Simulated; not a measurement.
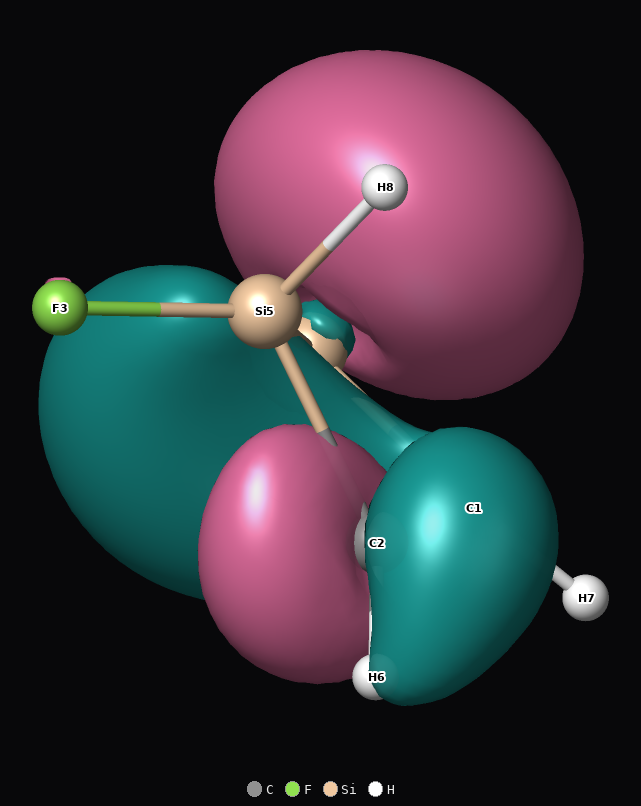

The picture shows: C$_{2}$H$_{3}$FSi$_{2}$. The LUMO at ±0.1 Å⁻³ᐟ² (teal and pink are the two phases), seen at an oblique angle.

Geometry: B3LYP-D3(BJ)/def2-SVP.

Method: isolated molecule in a Gaussian basis; Kohn-Sham density functional theory, functional PBE0.

```yaml
atoms:
  - { symbol: C, position_ang: [-1.3184, -0.8973, 0.6064] }
  - { symbol: C, position_ang: [-0.8546, -0.3451, -0.5657] }
  - { symbol: F, position_ang: [1.9890, 0.5010, -1.0112] }
  - { symbol: Si, position_ang: [0.2736, -1.4521, 1.4275] }
  - { symbol: Si, position_ang: [0.7323, 0.4262, 0.0362] }
  - { symbol: H, position_ang: [-1.3658, -0.4209, -1.5371] }
  - { symbol: H, position_ang: [-2.3489, -1.2480, 0.7503] }
  - { symbol: H, position_ang: [0.5107, 1.8229, 0.4930] }
```

Question: What is the character of this orbital?

Answer: By Hirshfeld shares it lies mainly on Si4 (about 65 %) and C2 (about 15 %). Its energy is −2.55 eV.

The run behind this (8 atoms in its input) needed 15 s on one thread of Arm Neoverse V2. The command was `dft run input.yaml --threads 1 --pin off --max-ram 2610MiB --events-out events.jsonl --progress --plain --runs-dir runs`. The host was shared with other jobs. The program was a development build.
